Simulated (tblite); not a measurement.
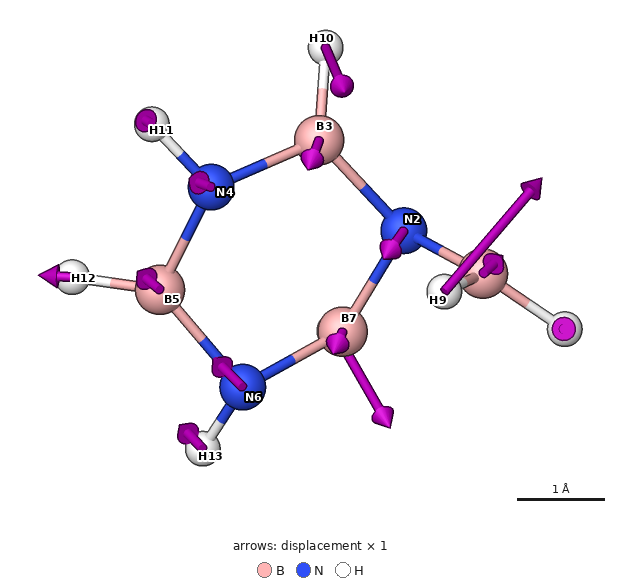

This is a relaxation of B$_{4}$N$_{3}$H$_{7}$. The starting structure is drawn; purple arrows show the displacements, at their true length. The two geometries are superimposed by the best rigid fit.

The picture is a ball-and-stick view, seen from a free direction.

Method: GFN2-xTB geometry optimisation, gas phase in tblite 0.8.0. 

Question: Describe the change and its energy.

Answer: The largest move after the best rigid fit is that of an H atom, 1.96 Å. Largest moves by element: H 1.96 Å, N 0.76 Å, B 0.62 Å. Some distances before and after: B–N 1.532 → 1.412 Å, B–N 1.529 → 1.445 Å, B–N 1.496 → 1.417 Å, H–N 1.042 → 1.009 Å. Bond angles that change, for instance: B–N–B 106.4° → 123.5°, B–N–B 109.5° → 120.7°, B–N–B 111.6° → 120.7°. Over 78 geometry steps the energy falls by 87.1 kcal/mol. Cost: 0.37 s on 1 thread of Arm Neoverse V1 (shared host).
